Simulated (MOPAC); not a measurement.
# C3H8S (2-propanethiol): PM6-D3H4

What is the vertical ionisation energy of C3H8S (2-propanethiol) at PM6-D3H4? 

The results are computed with MOPAC 23.2.5.

5 further runs of the same task are left out: 5 set aside as unsound or not needed.

### Step 1. The structure to begin with

C3H8S has 12 atoms, charge 0, and is taken as a singlet. As SMILES, `CC(C)S`. Geometry: optimised at PM6-D3H4. This is one conformer, not always the lowest.

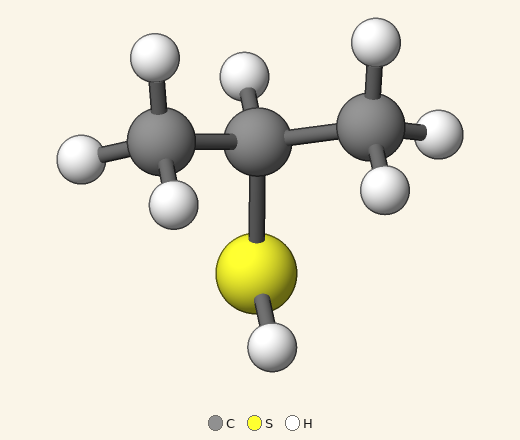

The structure, seen from a chosen angle (carbon grey, sulfur yellow, hydrogen white).

### Step 2. The harmonic vibrations at PM6-D3H4

File c3h8s.mop:

```
THERMO(298,398,100) FORCE SINGLET PM6-D3H4 AUX(PRECISION=6) THREADS=1

CC(C)S
C     -0.733331 +1     0.894348 +1    -0.645344 +1
C      0.261127 +1    -0.235455 +1    -0.434645 +1
C      0.999800 +1    -0.152043 +1     0.890966 +1
S     -0.616073 +1    -1.852359 +1    -0.546159 +1
H     -1.302656 +1     0.740011 +1    -1.592516 +1
H     -1.457782 +1     0.959183 +1     0.197362 +1
H     -0.189843 +1     1.865857 +1    -0.713468 +1
H      0.991490 +1    -0.271891 +1    -1.283528 +1
H      1.639118 +1     0.761613 +1     0.908427 +1
H      0.290864 +1    -0.097223 +1     1.747464 +1
H      1.654637 +1    -1.045026 +1     1.028260 +1
H     -1.470357 +1    -1.736518 +1     0.490933 +1
```

Command:

```
$ mopac c3h8s.mop
```

c3h8s.out:

```text
MOPAC v23.2.5
PM6-D3H4 CALCULATION RESULTS
[...]
           Empirical Formula: C3 H8 S  =    12 atoms
      MOLECULAR POINT GROUP   :   Cs
[...]
 DIPOLE           X         Y         Z       TOTAL
 POINT-CHG.    -1.047     1.591    -0.696     2.028
 HYBRID        -0.090     0.137    -0.087     0.186
 SUM           -1.137     1.729    -0.783     2.212
          GRADIENT NORM =   0.03382
[...]
          ZERO POINT ENERGY      59.719 KCAL/MOL
[...]
 FREQUENCY           138.84         C  1 -- H  6         +17.4% (250.4%)      0.0%
[...]
 FREQUENCY           174.29         C  1 -- H  7         +16.2% (158.9%)      3.3%
[...]
 FREQUENCY          2685.20         C  2 -- H  8         +57.7% ( 77.2%)    100.0%
[...]
 FREQUENCY          2706.23         S  4 -- H 12         +96.9% ( 98.5%)    100.0%
[...]
 FREQUENCY          2850.59         C  3 -- H 10         +17.4% ( 39.2%)     98.0%
[...]
 FREQUENCY          2853.08         C  1 -- H  6         +17.6% ( 39.4%)     97.8%
[...]
   TEMP. (K)   PARTITION FUNCTION   H.O.F.    ENTHALPY  HEAT CAPACITY ENTROPY
                                   KCAL/MOL   CAL/MOLE    CAL/K/MOL  CAL/K/MOL
 298.00  VIB.     0.1300D+02                  2145.1835    14.9672    12.2961
         ROT.     0.8229D+05                   888.2803     2.9808    25.4719
         INT.     0.1070D+07                  3033.4638    17.9480    37.7680
         TRA.     0.6425D+27                  1480.4672     4.9680    38.9038
         TOT.                       -9.690    4513.9310    22.9160    76.6718
 298.00  VIB.     0.1300D+02                  2145.1835    14.9672    12.2961
         ROT.     0.8229D+05                   888.2803     2.9808    25.4719
[...]
           FORCE CONSTANT IN CARTESIAN COORDINATES (Millidynes/A)
    ATOM   CHEMICAL       X               Y               Z
   NUMBER   SYMBOL  FORCE CONSTANT  FORCE CONSTANT  FORCE CONSTANT
      1       C        7.079885        6.350217        6.216768
      2       C        7.217323        6.803329        5.311020
      3       C        6.488944        6.941183        6.216742
      4       S        1.393689        2.759064        4.347400
      5       H        1.189449        3.700352        0.648060
      6       H        1.216171        1.647051        2.693866
      7       H        1.140314        1.176737        3.192287
      8       H        1.165460        1.656273        2.709022
      9       H        0.826716        1.490281        3.192341
     10       H        1.081699        1.781525        2.693864
[...]
 * JOB ENDED NORMALLY *
[...]
```

Run time: 0.18 s. Hardware: 1 thread of Arm Neoverse V1, shared host.

### Step 3. The doublet cation: a single-point energy at PM6-D3H4

File c3h8s.mop:

```
PM6-D3H4 1SCF CHARGE=1 DISP AUX(PRECISION=9) THREADS=1
C3H8S energy

C     -0.733331 1     0.894348 1    -0.645344 1
C      0.261127 1    -0.235455 1    -0.434645 1
C      0.999800 1    -0.152043 1     0.890966 1
S     -0.616073 1    -1.852359 1    -0.546159 1
H     -1.302656 1     0.740011 1    -1.592516 1
H     -1.457782 1     0.959183 1     0.197362 1
H     -0.189843 1     1.865857 1    -0.713468 1
H      0.991490 1    -0.271891 1    -1.283528 1
H      1.639118 1     0.761613 1     0.908427 1
H      0.290864 1    -0.097223 1     1.747464 1
H      1.654637 1    -1.045026 1     1.028260 1
H     -1.470357 1    -1.736518 1     0.490933 1
```

Command:

```
$ mopac c3h8s.mop
```

c3h8s.out, cut to the lines that bear on the results:

```text
MOPAC v23.2.5
PM6-D3H4 CALCULATION RESULTS
[...]
           Empirical Formula: C3 H8 S  =    12 atoms
      MOLECULAR POINT GROUP   :   Cs
[...]
     SCF FIELD WAS ACHIEVED
[...]
                              SUM =        188.43753 KCAL/MOL = FINAL HEAT OF FORMATION
          TOTAL ENERGY            =       -642.73654 EV
          ELECTRONIC ENERGY       =      -2393.93657 EV
          CORE-CORE REPULSION     =       1751.20003 EV
          COSMO AREA              =        119.23 SQUARE ANGSTROMS
          COSMO VOLUME            =        109.42 CUBIC ANGSTROMS
          IONIZATION POTENTIAL    =         15.943717 EV
          ALPHA SOMO LUMO (EV)    =        -16.255 -6.084
          BETA  SOMO LUMO (EV)    =        -15.944 -8.227
          NO. OF ALPHA ELECTRONS  =         13
          NO. OF BETA  ELECTRONS  =         12
          MOLECULAR WEIGHT        =         76.1562         POINT GROUP:  Cs
[...]
                             CARTESIAN COORDINATES
   1    C       -0.733331000     0.894348000    -0.645344000
[...]
              NET ATOMIC CHARGES AND DIPOLE CONTRIBUTIONS
  ATOM NO.   TYPE          CHARGE      No. of ELECS.   s-Pop       p-Pop       d-Pop
    1          C          -0.493839        4.4938     1.09782     3.39602
    2          C          -0.113248        4.1132     1.12705     2.98620
    3          C          -0.493769        4.4938     1.09781     3.39596
    4          S           0.572378        5.4276     1.89644     3.34519     0.18599
    5          H           0.180192        0.8198     0.81981
    6          H           0.182336        0.8177     0.81766
    7          H           0.216148        0.7839     0.78385
    8          H           0.192322        0.8077     0.80768
    9          H           0.216148        0.7839     0.78385
   10          H           0.182334        0.8177     0.81767
   11          H           0.180206        0.8198     0.81979
   12          H           0.178792        0.8212     0.82121
 DIPOLE           X         Y         Z       TOTAL
 POINT-CHG.    -1.191    -1.962     0.004     2.295
 HYBRID         0.030    -0.047    -0.066     0.086
 SUM           -1.161    -2.009    -0.062     2.321
[...]
                    (S**2)  =    0.760918
[...]
 * JOB ENDED NORMALLY *
[...]
```

Run time: 0.04 s. Hardware: 1 thread of Arm Neoverse V1, shared host.

### Step 4. Outcome

Level: PM6-D3H4.

```
                                          quantity           value
                run 2, PM6-D3H4: heat of formation   -9.7 kcal/mol
       run 2, PM6-D3H4: lowest harmonic wavenumber        139 cm⁻¹
      run 2, PM6-D3H4: highest harmonic wavenumber       2853 cm⁻¹
                run 2, PM6-D3H4: zero-point energy    249.9 kJ/mol
                      doublet cation: total energy    -23.62013 Eh
        doublet cation: HOMO energy (over α and β)       -15.94 eV
        doublet cation: LUMO energy (over α and β)        -8.23 eV
                 doublet cation: dispersion energy    -3.90 kJ/mol
                 doublet cation: heat of formation  188.4 kcal/mol
                              doublet cation: ⟨S²⟩           0.761
vertical ionisation energy (to the doublet cation)        8.592 eV
```

In words: Removing an electron at fixed nuclei costs 8.59 eV (829 kJ/mol). All 30 modes (run 2, PM6-D3H4) are real, so the shape is a minimum at this level.
